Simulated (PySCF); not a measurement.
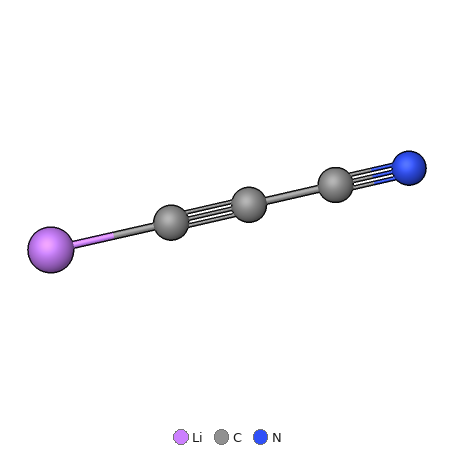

Rendered structure (ball-and-stick style). Multiple sticks mark multiple bonds (one Kekulé form).

The computed structure is the end point of a PBE0-D3(BJ)/def2-SVP optimisation. No frequency run is at hand to confirm it as a minimum.

Question: Which formula does it have?

Answer: C3LiN, 5 atoms: 3 carbon, 1 lithium and 1 nitrogen.

Question: Give the symmetry (Schoenflies symbol).

Answer: C∞v.

The parts below concern this one geometry. Atoms keep their numbers from picture to picture.

**Geometry**

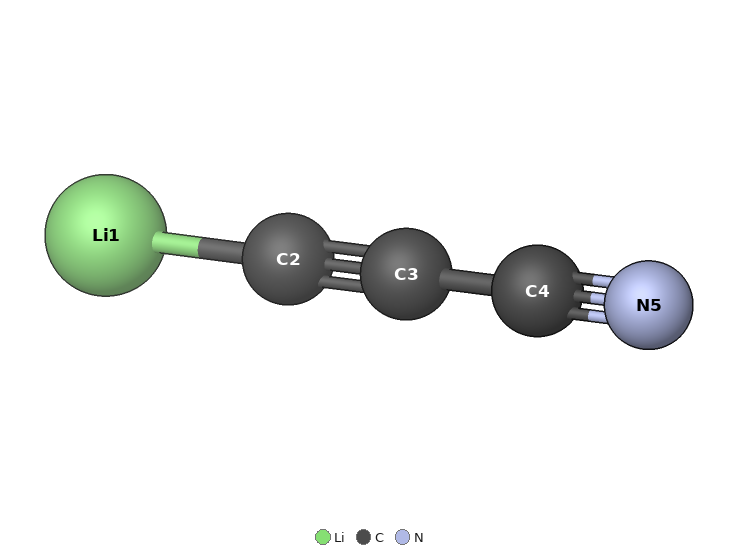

Numbered structure. No frequency run is at hand to confirm it as a minimum.

Estimate the angles Li1–C2–C3, C2–C3–C4, C3–C4–N5.

```csv
angle,degrees
Li1–C2–C3,179.8
C2–C3–C4,180.0
C3–C4–N5,180.0
```

**Charges**

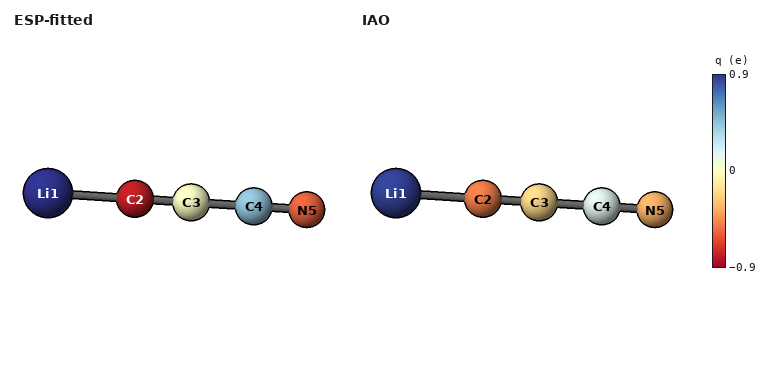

Atomic charges of one calculation by 2 schemes, on one colour scale. No frequency run is at hand to confirm it as a minimum. Level of theory: PBE0/pcSseg-1 in dimethylsulfoxide (IEF-PCM) (PySCF 2.14.0).

Question: Which scheme gives the most polar picture (largest mean size of the charges)?

Answer: The ESP-fitted charges are the largest in size here.

Question: On which atom do the schemes disagree most?

Answer: On C2 (from −0.77 to −0.48 e).

List the charges (e), one line for each set of equivalent atoms.

```csv
atom,ESP-fitted,IAO
Li1,0.89,0.86
C2,−0.77,−0.48
C3,0.02,−0.20
C4,0.42,0.16
N5,−0.56,−0.33
```

**Polarisability**

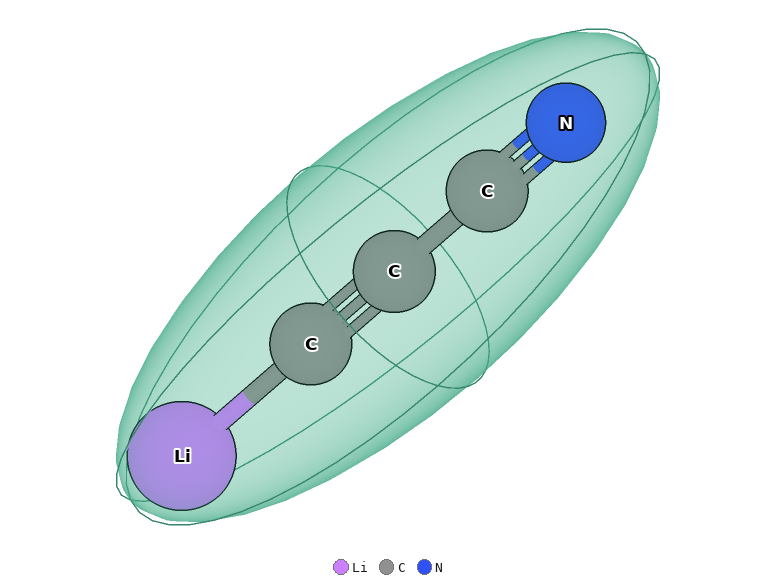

The ellipsoid shows the static dipole polarisability: its half-axes are proportional to the principal values. No frequency run is at hand to confirm it as a minimum. Method: CAM-B3LYP/def2-SVPD in dimethylsulfoxide (IEF-PCM) (PySCF 2.14.0).

Question: Give the principal values, the mean and the anisotropy.

Answer: Principal values 39.5, 39.5, 109.3 bohr³; mean 62.8 bohr³ (9.30 Å³); anisotropy 69.8 bohr³, so the longest axis is 2.77 times the shortest.

**Quadrupole coupling**

No frequency run is at hand to confirm it as a minimum. Electric field gradients from the ground-state density, PBE0/pcSseg-1 in dimethylsulfoxide (IEF-PCM) (PySCF 2.14.0), non-relativistic apart from any core potentials.

Give the largest field-gradient component, the quadrupole coupling constant and the asymmetry for 7Li at Li1 (Q = −40 mb), 14N at N5 (Q = 20.44 mb).

```tsv
atom	V_zz (a.u.)	e²qQ/h (MHz)	η
Li1	−0.046	0.433	0.00
N5	−0.794	−3.81	0.00
```

Wall times with 5 atoms in the input: PBE0/pcSseg-1 NMR shielding, 9.2 s; TDDFT CAM-B3LYP/def2-SVPD, 9.6 s; PBE0-D3(BJ)/def2-SVP geometry optimisation, 12 s. They ran on one thread (processor not recorded). The times give a sense of scale, and aren't a controlled comparison.
